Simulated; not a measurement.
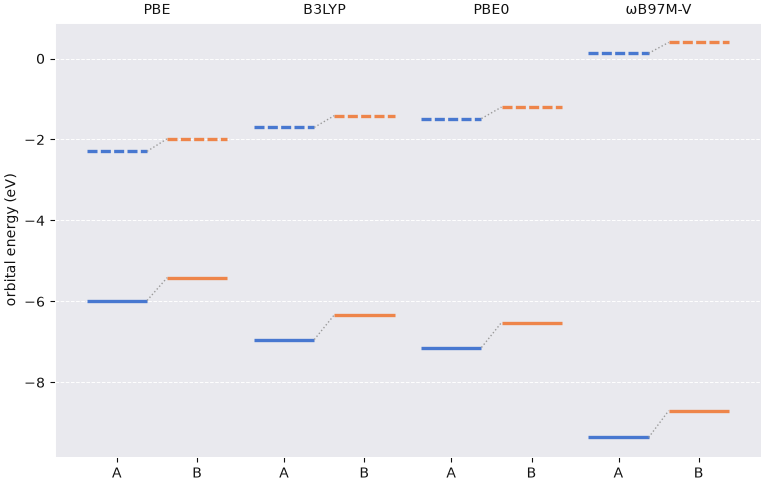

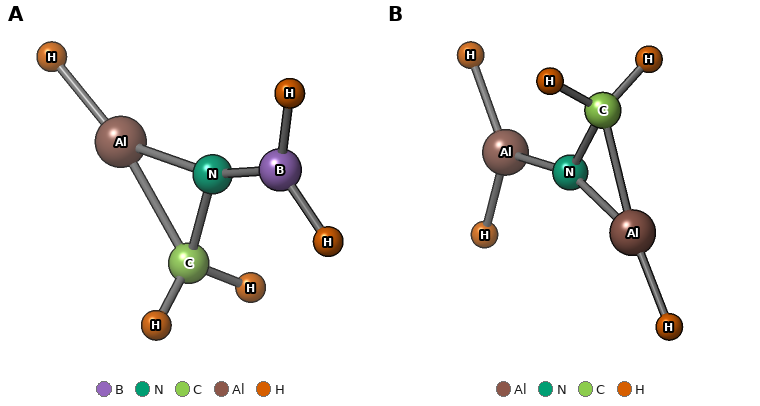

One change: A, CH₅AlBN (SMILES B[N]1[CH2][AlH]1), becomes B, CH₅Al₂N (SMILES [AlH2][N]1[CH2][AlH]1). BH₂ on N is replaced by AlH₂. HOMO (solid) and LUMO (dashed) computed in def2-TZVPP at PBE0-D4/def2-TZVP geometries, both minima by their frequencies, gas phase. Empty levels above zero depend strongly on the basis.

What does the change do to HOMO and LUMO?

Answer. PBE: the HOMO rises by 0.56 eV, the LUMO rises by 0.31 eV, and the separation goes from 3.69 to 3.43 eV. B3LYP: the HOMO rises by 0.61 eV, the LUMO rises by 0.29 eV, and the separation goes from 5.24 to 4.92 eV. PBE0: the HOMO rises by 0.62 eV, the LUMO rises by 0.28 eV, and the separation goes from 5.66 to 5.32 eV. ωB97M-V: the HOMO rises by 0.66 eV, the LUMO rises by 0.27 eV, and the separation goes from 9.49 to 9.10 eV.

Do the functionals agree on the effect?

Answer. They agree on the direction for both levels; the HOMO shift lies between 0.56 and 0.66 eV and the LUMO shift between 0.27 and 0.31 eV, while the separations themselves differ by up to 5.8 eV between functionals.
